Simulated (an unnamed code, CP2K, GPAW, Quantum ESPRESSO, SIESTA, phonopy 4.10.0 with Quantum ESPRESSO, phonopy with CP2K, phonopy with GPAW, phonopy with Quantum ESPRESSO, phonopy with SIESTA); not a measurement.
## PbC (F-43m): zone-centre modes from displaced atoms

Is this structure of PbC (F-43m) stable at the zone centre, and do the programs agree?

Method: DFT LDA, scalar-relativistic, plane waves, JTH PAW pseudopotentials (first level), in Quantum ESPRESSO 7.5.

The structure was built from a prototype and need not be the compound's stable phase.

## (1) Set-up

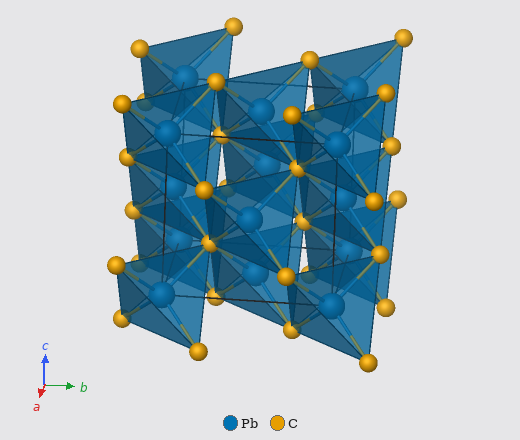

The starting structure, seen slightly off an axis (lead blue, carbon orange). This picture shows the conventional cell, with its axes. Some periodic images of atoms are drawn too.

## (2) A probe with smearing

A cheap run with smearing and empty bands tells whether the crystal has a gap, which sets the smearing width and the k meshes later on.

This step: DFT LDA, scalar-relativistic, plane waves, PAW; PAW set soft_1 (unnamed code).

input.yaml reads:

```yaml
crystal:
  lattice:
    - [0.0, 2.46933, 2.46933]
    - [2.46933, 0.0, 2.46933]
    - [2.46933, 2.46933, 0.0]
  atoms:
    - { symbol: Pb, position: [0.0, 0.0, 0.0] }
    - { symbol: C, position: [0.25, 0.25, 0.25] }
kpoints:
  mp_grid: { grid: [6, 6, 6] }
hamiltonian:
  xc: lda
  pseudopotentials: { kind: paw, paw: { folder: soft_1 }, xc_functional: pbe }
scf:
  occupations: { method: gaussian, width: 0.1 }
output:
  forces: true
  stress: true
  eigenvalues: true
```

Command:

```console
$ dft run input.yaml --threads 4 --pin off --max-ram 9216MiB --backend cpu --events-out ev --progress --plain --runs-dir out
```

Numbers of over 12 decimals in the logs are rounded to 6 here.

Log:

```text
Engine: dft, aarch64-unknown-linux-gnu
Pseudopotentials: kind: paw
Pseudopotential: Pb, paw, valence charge 14, recommended cutoff 420 eV (normal), soft_1/Pb.paw
Pseudopotential: C, paw, valence charge 4, recommended cutoff 420 eV (normal), soft_1/C.paw
Functional definition: SPW92
  exchange = slater_x
  correlation = pw_c
Crystal: 2 atoms, lattice volume = 30.114 Å³
Basis set: ecut = 420 eV, 609 PW (Γ)
Bands: 13, of which v1, the nominal top of the filled ones, is band 9 counted from 1 (8 counted from 0)
Symmetry: 24 space group operations
Space group: F-43m (ITA 216), of the structure as read, at distance tolerance 3.1e-5 Å
k-points: 16 of 216 (time reversal used)
Non-local potential: Pb, projectors of the file, l = 0: 2, l = 1: 2, l = 2: 2, l = 3: 1
Non-local potential: C, projectors of the file, l = 0: 2, l = 1: 2, l = 2: 1
[...]
E_ewald      = -1547.955603
  E_core_change = -0.014792  (= ΣΔE_core)
  E_smearing   = -0.000714  (= −TS)
  E_closure    = 0.000000  (closes the sum)
  Σ components = -11843.750288   (vs F -11843.750288, Δ=0.00e0)
--- Forces (eV/Å), atoms counted from 1 ---
  atom   1  Pb     0.00000000     0.00000000    -0.00000000
  atom   2  C     -0.00000000    -0.00000000    -0.00000000
  max |Σ_I F_I| component: 4.63e-16 eV/Å
--- Stress (GPa, compression-positive) ---
       26.842185       0.000000      -0.000000
       -0.000000      26.842185       0.000000
       -0.000000       0.000000      26.842185
  P = ⅓ Tr σ = 26.8422 GPa (268.422 kbar)
--- Band table (eV; the first three rows and the last of 16) ---
  k-point 0: bands = [... 5 lower, -1.9792, 13.7126, 13.9550, 13.9550, 13.9550, 20.0279, 20.0279, 20.0279]
  k-point 1: bands = [... 5 lower, -1.3920, 11.0644, 13.4812, 13.4812, 15.1020, 19.1217, 20.5395, 20.5395]
  k-point 2: bands = [... 5 lower, 0.2481, 7.3010, 12.6847, 12.6847, 15.3195, 19.6083, 20.9381, 20.9381]
  k-point 15: bands = [... 5 lower, 4.0557, 4.5701, 9.1003, 9.5619, 17.3214, 18.0251, 22.0588, 22.0963]
[key lines of the parts left out:]
SCF converged after 7 iterations
Free energy (F): -11843.750288 eV
Fermi energy:    13.985486 eV
```

The job ended after 0.4 s (4 threads of Arm Neoverse V2, shared host; peak memory 0.26 GiB; 0.95 s of CPU time).

Worked out from the results:

```
pressure          : 26.84 GPa
volume per atom   : 15.06 Å³
gap on the k-mesh : 0 eV
```

No gap opens on this mesh, so smearing is kept; the start stands at 27 GPa.

## (3) Relaxing the cell, Quantum ESPRESSO LDA

A level has its own equilibrium cell, which is sought here; levels that aren't relaxed below take the first one's cell. Plane waves with JTH PAW potentials: the basis doesn't move with the atoms and converges with the cutoff.

This step: DFT LDA, scalar-relativistic, plane waves, JTH PAW pseudopotentials (Quantum ESPRESSO 7.5).

relax.py reads:

```python
import os
import numpy as np
from ase.io import read, write
from ase.calculators.espresso import Espresso, EspressoProfile
from ase.constraints import FixSymmetry
from ase.optimize import BFGS
from ase.filters import FrechetCellFilter

def calculator(label):
    return Espresso(profile=EspressoProfile(command='mpirun -n 4 pw.x -nk 4', pseudo_dir=os.path.abspath('pseudo')), directory=label,
                    pseudopotentials={'Pb': 'Pb.upf', 'C': 'C.upf'}, kpts=(14, 14, 14),
                    input_data=dict(ecutwfc=68.0, ecutrho=340.0, occupations='smearing', smearing='fd', degauss=0.00735, conv_thr=1e-10,
                                    mixing_beta=0.7, electron_maxstep=200, tprnfor=True, tstress=True, disk_io='none'))

atoms = read('POSCAR')
atoms.set_constraint(FixSymmetry(atoms, symprec=1e-3))
atoms.calc = calculator('relax')
opt = BFGS(FrechetCellFilter(atoms), trajectory='relax.traj')
if not opt.run(fmax=0.002, steps=80):
    raise RuntimeError('relaxation not converged')
print('cell', atoms.cell.cellpar().round(4), 'volume per atom', round(atoms.get_volume() / len(atoms), 4))
```

POSCAR reads:

```
Pb C 
 1.0000000000000000
     0.0000000000000000    2.4693299999999998    2.4693299999999998
     2.4693299999999998    0.0000000000000000    2.4693299999999998
     2.4693299999999998    2.4693299999999998    0.0000000000000000
 Pb  C  
   1   1
Direct
  0.0000000000000000  0.0000000000000000 -0.0000000000000000
  0.2500000000000000  0.2500000000000000  0.2500000000000000
```

Command:

```console
$ python relax.py
```

Log:

```text
[clock times left out]
Step          Energy          fmax
BFGS:    0   -11779.992015        2.532278
BFGS:    1   -11780.215699        1.601848
BFGS:    2   -11780.387189        0.281316
BFGS:    3   -11780.393750        0.040851
BFGS:    4   -11780.393931        0.000738
cell [ 3.697  3.697  3.697 60.    60.    60.   ] volume per atom 17.8643
```

The steps of the relaxation:

```tsv
step	energy less that of the first step (eV)	volume (Å³)
1	0.0000	30.11
2	-0.2237	31.79
3	-0.3952	34.91
4	-0.4017	35.61
5	-0.4019	35.73
```

```tsv
conventional cell, symmetrised	before	after	change
a (Å)	4.939	5.228	+5.9 %
b (Å)	4.939	5.228	+5.9 %
c (Å)	4.939	5.228	+5.9 %
volume (Å³/atom)	15.06	17.86	+18.6 %
```

The relaxed structure:

```xyz
2
Lattice="0.0000 2.6141 2.6141 2.6141 0.0000 2.6141 2.6141 2.6141 0.0000" Properties=species:S:1:pos:R:3 pbc="T T T"
Pb    0.0000    0.0000    0.0000
C     1.3071    1.3071    1.3071
```

Numbers from this step:

```
volume per atom : 17.86 Å³
```

The cutoff is raised for this step, since the stress converges more slowly than the forces and a low one would shrink the cell.

## (4) Displaced cells, Quantum ESPRESSO LDA (own cell)

At the zone centre all cells move alike, so single atoms of the unit cell are moved, by 0.02 Å along the few directions that symmetry leaves unlike.

forces.py reads:

```python
import os
import numpy as np
from ase.io import read, write
from ase.calculators.espresso import Espresso, EspressoProfile
from glob import glob

def calculator(label):
    return Espresso(profile=EspressoProfile(command='mpirun -n 4 pw.x -nk 4', pseudo_dir=os.path.abspath('pseudo')), directory=label,
                    pseudopotentials={'Pb': 'Pb.upf', 'C': 'C.upf'}, kpts=(14, 14, 14),
                    input_data=dict(ecutwfc=50.0, ecutrho=250.0, occupations='smearing', smearing='fd', degauss=0.00735, conv_thr=1e-10,
                                    mixing_beta=0.7, electron_maxstep=200, tprnfor=True, tstress=False, disk_io='none'))

forces = []
for name in sorted(glob('POSCAR-*')):
    atoms = read(name, format='vasp')
    atoms.calc = calculator(name.replace('POSCAR', 'disp'))
    forces.append(atoms.get_forces())
    print(name, 'energy', round(atoms.get_potential_energy(), 6), 'eV  largest force', round(float(abs(forces[-1]).max()), 5), 'eV/A', flush=True)
np.save('forces.npy', np.array(forces))
```

POSCAR reads:

```
Pb C 
 1.0000000000000000
     0.0000000000000000    2.6141411000000008    2.6141410999999999
     2.6141410999999999    0.0000000000000000    2.6141411000000003
     2.6141410999999999    2.6141411000000008    0.0000000000000000
 Pb  C  
   1   1
Direct
  0.0000000000000000  0.0000000000000000  0.0000000000000000
  0.2500000000000000  0.2500000000000000  0.2499999999999999
```

displace.py reads:

```python
import phonopy
from phonopy.interface.calculator import read_crystal_structure, write_supercells_with_displacements

cell, info = read_crystal_structure('POSCAR', interface_mode='vasp')
ph = phonopy.Phonopy(cell, supercell_matrix=[1, 1, 1], primitive_matrix='P')
ph.generate_displacements(distance=0.02)
write_supercells_with_displacements('vasp', ph.supercell, ph.supercells_with_displacements)
ph.save('phonopy_disp.yaml')
print(len(ph.supercells_with_displacements), 'displaced supercells of', len(ph.supercell), 'atoms')
```

Command:

```console
$ python displace.py
$ python forces.py
```

Log:

```text
POSCAR-001 energy -11780.367927 eV  largest force 0.1356 eV/A
POSCAR-002 energy -11780.367926 eV  largest force 0.13562 eV/A
```

The largest force component is 0.14 eV/Å. The forces are taken at 50 Ry, well under the cutoff of the relaxation, so they carry a larger basis error.

## (5) Force constants by phonopy, Quantum ESPRESSO LDA (own cell)

Forces over shifts give the constants, symmetry fills in the rest, and the drift of the forces is removed so that the acoustic modes vanish at Γ.

phonons.py reads:

```python
import numpy as np
import phonopy

ph = phonopy.load('phonopy_disp.yaml', produce_fc=False, is_nac=False)
f = np.load('forces.npy')
ph.forces = f - f.mean(axis=1, keepdims=True)
ph.produce_force_constants()
ph.symmetrize_force_constants()
ph.run_qpoints([[0, 0, 0]])
print('THz', np.round(ph.qpoints.frequencies[0], 3))
ph.set_irreps([0, 0, 0], degeneracy_tolerance=0.05)
ph.show_irreps()
```

Command:

```console
$ python phonons.py
```

Log:

```text
THz [-0.    -0.     0.    14.368 14.368 14.368]

-------------------------------
  Irreducible representations
-------------------------------
q-point: [0. 0. 0.]
Point group: -43m
Point group at q-point: -43m

Original rotation matrices:

     1         2         3         4         5         6
 --------  --------  --------  --------  --------  --------
  1  0  0   0  1  0   0  0  1  -1 -1 -1  -1 -1 -1   1  0  0
  0  1  0   0  0  1  -1 -1 -1   1  0  0   0  0  1  -1 -1 -1
  0  0  1  -1 -1 -1   1  0  0   0  1  0   0  1  0   0  0  1

     7         8         9        10        11        12
 --------  --------  --------  --------  --------  --------
  0  1  0   0  0  1  -1 -1 -1   1  0  0   0  1  0   0  0  1
  1  0  0   0  1  0   1  0  0   0  1  0   0  0  1  -1 -1 -1
 -1 -1 -1   1  0  0   0  0  1  -1 -1 -1   1  0  0   0  1  0

    13        14        15        16        17        18
 --------  --------  --------  --------  --------  --------
  1  0  0   0  1  0   0  0  1  -1 -1 -1   0  1  0   0  0  1
 -1 -1 -1   1  0  0   0  1  0   0  0  1  -1 -1 -1   1  0  0
  0  1  0   0  0  1  -1 -1 -1   1  0  0   0  0  1  -1 -1 -1

    19        20        21        22        23        24
 --------  --------  --------  --------  --------  --------
 -1 -1 -1   1  0  0   0  0  1  -1 -1 -1   1  0  0   0  1  0
  0  1  0   0  0  1   1  0  0   0  1  0   0  0  1  -1 -1 -1
  1  0  0   0  1  0   0  1  0   0  0  1  -1 -1 -1   1  0  0

Transformation matrix:

 0.000  0.500  0.500
-0.500 -0.500  0.000
 0.500  0.000  0.500

Rotation matrices after transformation matrix:

     E        S4        C2        S4        C2        sgd
 --------  --------  --------  --------  --------  --------
  1  0  0   0  1  0  -1  0  0   0 -1  0   1  0  0   0  1  0
  0  1  0  -1  0  0   0 -1  0   1  0  0   0 -1  0   1  0  0
  0  0  1   0  0 -1   0  0  1   0  0 -1   0  0 -1   0  0  1

    C2        sgd       C3        sgd       C3        S4
 --------  --------  --------  --------  --------  --------
 -1  0  0   0 -1  0   0  0  1   0  0 -1   0  0  1   0  0 -1
  0  1  0  -1  0  0   1  0  0   0  1  0  -1  0  0   0 -1  0
  0  0 -1   0  0  1   0  1  0  -1  0  0   0 -1  0   1  0  0

    C3        sgd       C3        S4        C3        S4
 --------  --------  --------  --------  --------  --------
  0  0 -1   0  0  1   0  0 -1   0  0  1   0  1  0  -1  0  0
  1  0  0   0  1  0  -1  0  0   0 -1  0   0  0  1   0  0 -1
  0 -1  0   1  0  0   0  1  0  -1  0  0   1  0  0   0  1  0

    C3        sgd       C3        sgd       C3        S4
 --------  --------  --------  --------  --------  --------
  0 -1  0   1  0  0   0 -1  0   1  0  0   0  1  0  -1  0  0
  0  0  1   0  0 -1   0  0 -1   0  0  1   0  0 -1   0  0  1
 -1  0  0   0 -1  0   1  0  0   0  1  0  -1  0  0   0 -1  0

Character table:

  1 (  -0.000): T2
    ( 3,   0.0) ( 1, 180.0) ( 1, 180.0) ( 1, 180.0) ( 1, 180.0) ( 1,   0.0)
    ( 1, 180.0) ( 1,   0.0) ( 0,   0.0) ( 1,   0.0) ( 0,   0.0) ( 1, 180.0)
    ( 0,   0.0) ( 1,   0.0) ( 0,   0.0) ( 1, 180.0) ( 0,   0.0) ( 1, 180.0)
    ( 0,   0.0) ( 1,   0.0) ( 0,   0.0) ( 1,   0.0) ( 0,   0.0) ( 1, 180.0)

  4 (  14.368): T2
    ( 3,   0.0) ( 1, 180.0) ( 1, 180.0) ( 1, 180.0) ( 1, 180.0) ( 1,   0.0)
    ( 1, 180.0) ( 1,   0.0) ( 0,   0.0) ( 1,   0.0) ( 0,   0.0) ( 1, 180.0)
    ( 0,   0.0) ( 1,   0.0) ( 0,   0.0) ( 1, 180.0) ( 0,   0.0) ( 1, 180.0)
    ( 0,   0.0) ( 1,   0.0) ( 0,   0.0) ( 1,   0.0) ( 0,   0.0) ( 1, 180.0)
```

Numbers from this step:

```
highest optical zone-centre mode (no LO-TO term) : 479.2 cm⁻¹
lowest optical zone-centre mode                  : 479.2 cm⁻¹
```

No LO-TO term; unit eigenvectors of the mass-weighted matrix. Modes at Γ, with each element's share of the kinetic energy:

```tsv
mode	frequency (cm⁻¹)	symmetry	Pb %	C %
1	0.0	T2	95	5
2	0.0	T2	95	5
3	0.0	T2	95	5
4	479.2	T2	5	95
5	479.2	T2	5	95
6	479.2	T2	5	95
```

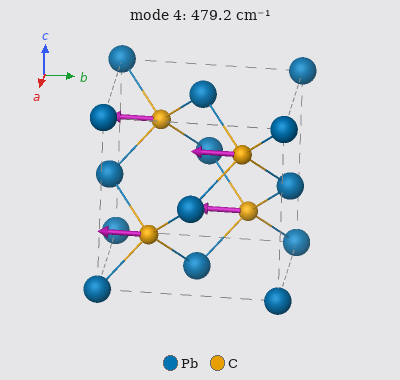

Displacement patterns of mode 4 at Γ; arrows are exaggerated. Bonds to atoms that aren't drawn are left out. Some periodic images of atoms are drawn too.

The lowest optical mode at Γ lies at 479 cm⁻¹.

## (6) The level's own cell, SIESTA LDA SZP

A level has its own equilibrium cell, which is sought here; levels that aren't relaxed below take the first one's cell. Strictly confined atomic orbitals (SZP) keep the basis small; forces then carry an error of the basis and a ripple from the real-space grid.

This step: DFT LDA, numerical atomic orbitals (SZP), PseudoDojo norm-conserving pseudopotentials converted to PSML (SIESTA 5.4.2).

relax.py reads:

```python
import os
import numpy as np
from ase.io import read, write
from ase.units import Rydberg
from ase.calculators.siesta import Siesta
from ase.calculators.siesta.parameters import Species
from ase.constraints import FixSymmetry
from ase.optimize import BFGS
from ase.filters import FrechetCellFilter

def calculator(label):
    return Siesta(label='siesta', directory=label, command='mpirun -n 4 siesta < PREFIX.fdf > PREFIX.out', xc='PW92', basis_set='SZP',
                  energy_shift=0.002 * Rydberg, mesh_cutoff=800 * Rydberg, spin='non-polarized', pseudo_path=os.path.abspath('pseudo'), symlink_pseudos=True,
                  species=[Species(symbol=e, basis_set='SZP', pseudopotential=e + '.psml') for e in ['Pb', 'C']],
                  fdf_arguments={'kgrid.MonkhorstPack': ['14 0 0 0.0', '0 14 0 0.0', '0 0 14 0.0'], 'SCF.DM.Tolerance': 1e-6, 'MaxSCFIterations': 200, 'SCF.MustConverge': True,
                                 'ElectronicTemperature': '0.1 eV', 'SCF.Mixer.Weight': 0.2, 'SCF.Mixer.History': 8, 'Diag.ParallelOverK': True,
                                 'Grid.CellSampling': ['0.5 0.5 0.0', '0.5 0.0 0.5', '0.0 0.5 0.5']})

atoms = read('POSCAR')
atoms.set_constraint(FixSymmetry(atoms, symprec=1e-3))
atoms.calc = calculator('relax')
opt = BFGS(FrechetCellFilter(atoms), trajectory='relax.traj')
if not opt.run(fmax=0.002, steps=80):
    raise RuntimeError('relaxation not converged')
print('cell', atoms.cell.cellpar().round(4), 'volume per atom', round(atoms.get_volume() / len(atoms), 4))
```

POSCAR is that of step 4.

Command:

```console
$ python relax.py
```

Log:

```text
[clock times left out]
Step          Energy          fmax
BFGS:    0    -2072.407558        0.308973
BFGS:    1    -2072.411133        0.232795
BFGS:    2    -2072.415900        0.007026
BFGS:    3    -2072.415903        0.000062
cell [ 3.731  3.731  3.731 60.    60.    60.   ] volume per atom 18.3621
```

Relaxation path:

```tsv
step	energy less that of the first step (eV)	largest force (eV/Å)	volume (Å³)
1	0.0000	0.0003	35.73
2	-0.0036	0.0000	35.97
3	-0.0083	0.0004	36.70
4	-0.0083	0.0004	36.72
```

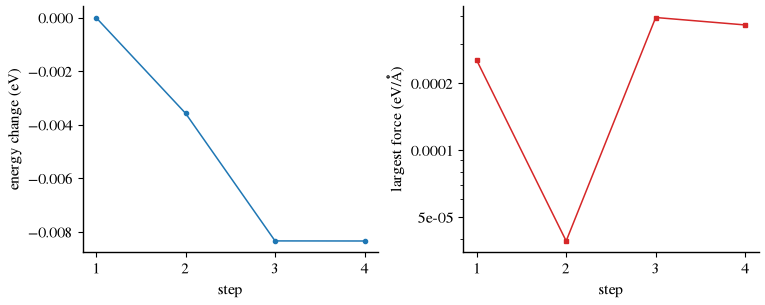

Energy and largest force along the relaxation.

```tsv
conventional cell, symmetrised	before	after	change
a (Å)	5.228	5.276	+0.9 %
b (Å)	5.228	5.276	+0.9 %
c (Å)	5.228	5.276	+0.9 %
volume (Å³/atom)	17.86	18.36	+2.8 %
```

The relaxed structure:

```
Pb C
1.0
     0.00000    2.63820    2.63820
     2.63820    0.00000    2.63820
     2.63820    2.63820    0.00000
Pb C
1 1
Direct
  0.00000 0.00000 0.00000
  0.25000 0.25000 0.25000
```

Numbers from this step:

- volume per atom: 18.36 Å³

Its volume is 2.8 % above that of the first level.

## (7) Displaced cells, SIESTA LDA SZP (own cell)

forces.py reads:

```python
import os
import numpy as np
from ase.io import read, write
from ase.units import Rydberg
from ase.calculators.siesta import Siesta
from ase.calculators.siesta.parameters import Species
from glob import glob

def calculator(label):
    return Siesta(label='siesta', directory=label, command='mpirun -n 4 siesta < PREFIX.fdf > PREFIX.out', xc='PW92', basis_set='SZP',
                  energy_shift=0.002 * Rydberg, mesh_cutoff=800 * Rydberg, spin='non-polarized', pseudo_path=os.path.abspath('pseudo'), symlink_pseudos=True,
                  species=[Species(symbol=e, basis_set='SZP', pseudopotential=e + '.psml') for e in ['Pb', 'C']],
                  fdf_arguments={'kgrid.MonkhorstPack': ['14 0 0 0.0', '0 14 0 0.0', '0 0 14 0.0'], 'SCF.DM.Tolerance': 1e-6, 'MaxSCFIterations': 200, 'SCF.MustConverge': True,
                                 'ElectronicTemperature': '0.1 eV', 'SCF.Mixer.Weight': 0.2, 'SCF.Mixer.History': 8, 'Diag.ParallelOverK': True,
                                 'Grid.CellSampling': ['0.5 0.5 0.0', '0.5 0.0 0.5', '0.0 0.5 0.5']})

forces = []
for name in sorted(glob('POSCAR-*')):
    atoms = read(name, format='vasp')
    atoms.calc = calculator(name.replace('POSCAR', 'disp'))
    forces.append(atoms.get_forces())
    print(name, 'energy', round(atoms.get_potential_energy(), 6), 'eV  largest force', round(float(abs(forces[-1]).max()), 5), 'eV/A', flush=True)
np.save('forces.npy', np.array(forces))
```

POSCAR reads:

```
Pb C 
 1.0000000000000000
     0.0000000000000000    2.6381996999999999    2.6381996999999999
     2.6381996999999999    0.0000000000000000    2.6381996999999999
     2.6381996999999999    2.6381996999999999    0.0000000000000000
 Pb  C  
   1   1
Direct
  0.0000000000000000  0.0000000000000000 -0.0000000000000000
  0.2500000000000000  0.2500000000000000  0.2500000000000000
```

displace.py is that of step 4.

Command:

```console
$ python displace.py
$ python forces.py
```

Log:

```text
POSCAR-001 energy -2072.412949 eV  largest force 0.15156 eV/A
POSCAR-002 energy -2072.412953 eV  largest force 0.1516 eV/A
```

Numbers from this step:

```yaml
net_force_left_over_by_displaced_cell: 1.50e-4, 2.00e-4 eV/Å
```

The largest force component is 0.15 eV/Å.

[end of part 1 of 3]

[Host names and launcher messages were left out of these logs when they were recorded.]

[Logs are printed without paths, hosts, clocks, repeated set-up lines and the standing remarks that a program may print on its own settings, such as how far it seeks lower states.]

[Hosts, paths, dates, database ids (printed as entryN), source tags and the programs' standing remarks are cut or masked in the printed files.]
